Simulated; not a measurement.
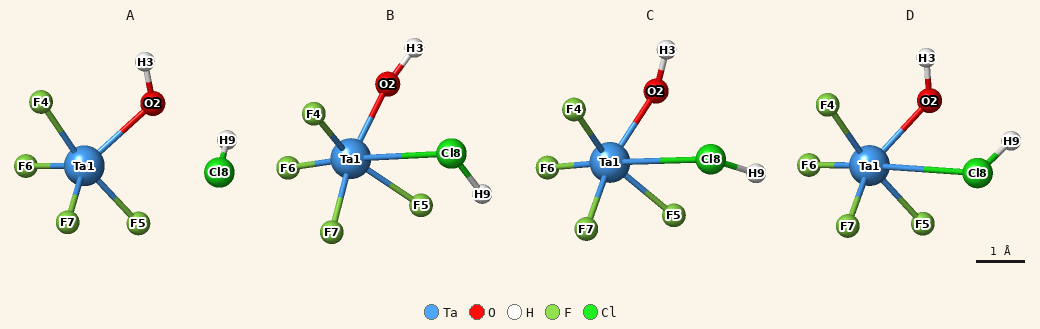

4 geometries from one relaxation of TaH2OClF4, in shuffled order. A ball-and-stick model, seen at a tilt.

The run was meant to prepare an end point of a later path (reaction) calculation, from a guessed geometry; whether the relaxed structure still is that end point isn't judged here.

All numbers below come from RKS PBE0/def2-SVP. Settings: no spin polarisation; force threshold 0.03 eV/Å; at most 50 steps.

Put them in the order of the run, from the start to the converged end.

Answer. A, D, C, B. They are steps 0, 9, 25, 39, at +21.6 kJ/mol, +10.5 kJ/mol, +5.55 kJ/mol relative to the last. Over 31 accepted moves (39 points after the start) the energy falls by 21.6 kJ/mol. The largest force component goes from 1.5 to 0.011 eV/Å. The line search rejected the trial steps at points 10, 14, 16, 19, 30, 34, 36, 38 of the run, counted from 0. The forces were under the threshold at step 37 (counted from 0), but the run went on from there. The atom that moves furthest after the best rigid fit is H9 (1.18 Å). Largest moves by element: H 1.18 Å, O 0.75 Å, Cl 0.73 Å, F 0.70 Å, Ta 0.24 Å. Some distances before and after: Ta1–Cl8 3.669 → 2.944 Å, Ta1–O2 1.972 → 1.875 Å, Cl8–H9 1.333 → 1.293 Å, Ta1–F7 1.858 → 1.890 Å. New bonds form, among them: Ta1–Cl8 (3.67 → 2.94 Å). Among the angles between lasting bonds that change: Ta1–O2–H3 116.9° → 161.7°, O2–Ta1–F7 129.9° → 164.3°, F4–Ta1–F5 171.3° → 147.7°.

Limits of the set-up: the start holds two separate molecules, 2.2 Å apart at their closest, whose relative position is a soft coordinate and is computed without a dispersion correction.

Run time: the PBE0/def2-SVP relaxation behind this (9 atoms in its input) took 2 min on 4 threads of Arm Neoverse V2, with a peak memory of 0.35 GiB. The command was `dft run input.yaml --threads 4 --pin off --max-ram 5120MiB --backend cpu --events-out ev --progress --plain --runs-dir out`. The host was shared with other jobs. The program was a development build.
